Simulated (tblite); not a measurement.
## Run report: GeH2F2, geometry relaxation

The run: geometry relaxation of GeH2F2 (difluorogermane), SMILES [F][GeH2][F]. Method and program: GFN2-xTB geometry optimisation, gas phase (tblite 0.8.0).

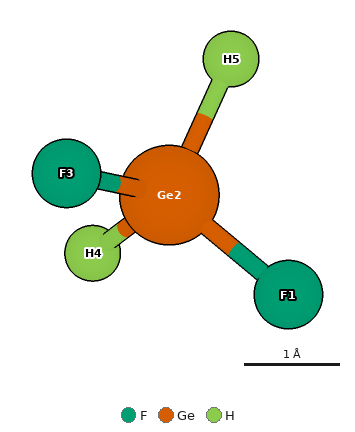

**Figure 1.** The input geometry (ball-and-stick view, seen at a tilt; atoms are numbered from 1 in the order of the input). Sticks mark near contacts. Bond lengths as drawn: F–Ge 1.69 to 1.79 Å and Ge–H 1.53 to 1.62 Å.

## Input
```
{"job": {"xc": "GFN2-xTB", "basis": "xTB", "kind": "relax"}, "charge": 0, "multiplicity": 1}
F     -1.152500     1.194300    -0.225200
Ge    -0.021400    -0.052900    -0.035100
F      1.609600     0.673600     0.094500
H     -0.055200    -0.981300    -1.253900
H     -0.346000    -0.822300     1.351100
```

The first line tells a small driver script what to run in tblite; the rest is the geometry in Å.

Launched with:
```bash
OMP_NUM_THREADS=1 python <driver script> task.json out
```

## Output
```
step      E/eV     max force
  0    -339.82359    1.665
  1    -339.88656    1.078
  2    -339.96474    0.671
  3    -339.97608    0.543
  4    -340.00066    0.320
  5    -340.00321    0.260
  6    -340.00941    0.228
  7    -340.01152    0.229
  8    -340.01339    0.107
  9    -340.01363    0.030
 10    -340.01368    0.021
 11    -340.01371    0.021
 12    -340.01378    0.035
 13    -340.01386    0.043
 14    -340.01394    0.031
 15    -340.01397    0.012
 16    -340.01397    0.004
 17    -340.01397    0.003
```

## Trajectory as extended XYZ (Å, eV, eV/Å), 12 frames, from step=0 to step=17
```
5
Properties=species:S:1:pos:R:3:forces:R:3 step=0 energy=-339.82359
F    -1.1525    1.1943   -0.2252   -0.0990   0.3530  -0.0680
Ge   -0.0214   -0.0529   -0.0351    0.5650  -1.3120   0.8560
F     1.6096    0.6736    0.0945   -0.8180  -0.2160  -0.0930
H    -0.0552   -0.9813   -1.2539    0.0820   0.4500   0.1280
H    -0.3460   -0.8223    1.3511    0.2710   0.7260  -0.8230
5
Properties=species:S:1:pos:R:3:forces:R:3 step=1 energy=-339.88656
F    -1.1539    1.1993   -0.2262    0.1350   0.0550  -0.0060
Ge   -0.0133   -0.0716   -0.0229    0.2490  -0.8600   0.6010
F     1.5979    0.6705    0.0932   -0.7160  -0.2090  -0.0620
H    -0.0540   -0.9749   -1.2521    0.0880   0.3950   0.1120
H    -0.3421   -0.8119    1.3393    0.2440   0.6190  -0.6450
5
Properties=species:S:1:pos:R:3:forces:R:3 step=3 energy=-339.97608
F    -1.1420    1.1989   -0.2254    0.4020  -0.3520   0.0990
Ge   -0.0004   -0.1196    0.0061   -0.2290   0.1180  -0.2630
F     1.5528    0.6571    0.0899   -0.3210  -0.1110   0.0190
H    -0.0481   -0.9497   -1.2450    0.0810   0.1840  -0.0070
H    -0.3278   -0.7753    1.3057    0.0680   0.1600   0.1530
5
Properties=species:S:1:pos:R:3:forces:R:3 step=4 energy=-340.00066
F    -1.1111    1.1747   -0.2182    0.0260   0.0640   0.0000
Ge   -0.0111   -0.1251   -0.0073   -0.1280  -0.1570   0.2160
F     1.5169    0.6454    0.0903    0.0100   0.0500   0.0120
H    -0.0406   -0.9291   -1.2428    0.0450  -0.0630  -0.3110
H    -0.3196   -0.7545    1.3093    0.0470   0.1060   0.0830
5
Properties=species:S:1:pos:R:3:forces:R:3 step=6 energy=-340.00941
F    -1.0998    1.1729   -0.2158   -0.0450   0.0810   0.0030
Ge   -0.0223   -0.1407    0.0006    0.0640  -0.0890  -0.1970
F     1.5049    0.6451    0.0916   -0.0260  -0.0020   0.0220
H    -0.0346   -0.9258   -1.2649    0.0200   0.0270  -0.0540
H    -0.3137   -0.7401    1.3197   -0.0130  -0.0160   0.2270
5
Properties=species:S:1:pos:R:3:forces:R:3 step=7 energy=-340.01152
F    -1.0964    1.1733   -0.2148   -0.0560   0.0680   0.0000
Ge   -0.0257   -0.1469    0.0000    0.0970  -0.0640  -0.1970
F     1.5007    0.6450    0.0924   -0.0370  -0.0230   0.0180
H    -0.0322   -0.9246   -1.2740    0.0100   0.0390   0.0040
H    -0.3119   -0.7355    1.3276   -0.0140  -0.0200   0.1760
5
Properties=species:S:1:pos:R:3:forces:R:3 step=9 energy=-340.01363
F    -1.0937    1.1754   -0.2137   -0.0260  -0.0020  -0.0050
Ge   -0.0270   -0.1565   -0.0051    0.0250   0.0070  -0.0150
F     1.4937    0.6437    0.0940   -0.0040  -0.0270   0.0070
H    -0.0288   -0.9216   -1.2850    0.0000   0.0130   0.0050
H    -0.3096   -0.7296    1.3411    0.0060   0.0080   0.0080
5
Properties=species:S:1:pos:R:3:forces:R:3 step=10 energy=-340.01368
F    -1.0946    1.1755   -0.2139   -0.0170  -0.0100  -0.0040
Ge   -0.0261   -0.1562   -0.0056    0.0000   0.0090   0.0070
F     1.4938    0.6431    0.0942    0.0080  -0.0190   0.0060
H    -0.0290   -0.9213   -1.2845    0.0010   0.0080  -0.0070
H    -0.3096   -0.7297    1.3410    0.0080   0.0120  -0.0020
5
Properties=species:S:1:pos:R:3:forces:R:3 step=12 energy=-340.01378
F    -1.0974    1.1747   -0.2144   -0.0030  -0.0150  -0.0020
Ge   -0.0252   -0.1551   -0.0059   -0.0320  -0.0020   0.0150
F     1.4948    0.6405    0.0950    0.0250  -0.0020   0.0050
H    -0.0290   -0.9202   -1.2845    0.0020   0.0050  -0.0110
H    -0.3088   -0.7286    1.3411    0.0080   0.0130  -0.0070
5
Properties=species:S:1:pos:R:3:forces:R:3 step=13 energy=-340.01386
F    -1.0999    1.1736   -0.2150    0.0030  -0.0130  -0.0010
Ge   -0.0252   -0.1545   -0.0060   -0.0400  -0.0110   0.0100
F     1.4959    0.6379    0.0960    0.0290   0.0080   0.0040
H    -0.0288   -0.9187   -1.2853    0.0010   0.0060  -0.0060
H    -0.3076   -0.7269    1.3416    0.0060   0.0100  -0.0070
5
Properties=species:S:1:pos:R:3:forces:R:3 step=15 energy=-340.01397
F    -1.1031    1.1714   -0.2157    0.0030  -0.0030  -0.0010
Ge   -0.0267   -0.1547   -0.0060   -0.0080  -0.0090  -0.0030
F     1.4981    0.6342    0.0977    0.0090   0.0060  -0.0010
H    -0.0282   -0.9161   -1.2875   -0.0010   0.0050   0.0040
H    -0.3055   -0.7235    1.3428   -0.0020   0.0010   0.0000
5
Properties=species:S:1:pos:R:3:forces:R:3 step=17 energy=-340.01397
F    -1.1028    1.1713   -0.2157    0.0000  -0.0020  -0.0010
Ge   -0.0270   -0.1551   -0.0061    0.0030  -0.0010   0.0000
F     1.4982    0.6345    0.0976    0.0000   0.0010  -0.0010
H    -0.0283   -0.9159   -1.2874   -0.0020   0.0020   0.0000
H    -0.3056   -0.7234    1.3429   -0.0020   0.0000   0.0010
```

## Summary

- outcome: converged
- total energy: −340.0140 eV
- hardware: 1 CPU thread, shared host
- peak memory: 0.17 GiB

Timing: the GFN2-xTB geometry optimisation behind this (5 atoms in its input) took 0.07 s on one thread of Arm Neoverse V1. The machine was shared, so the time is rough.
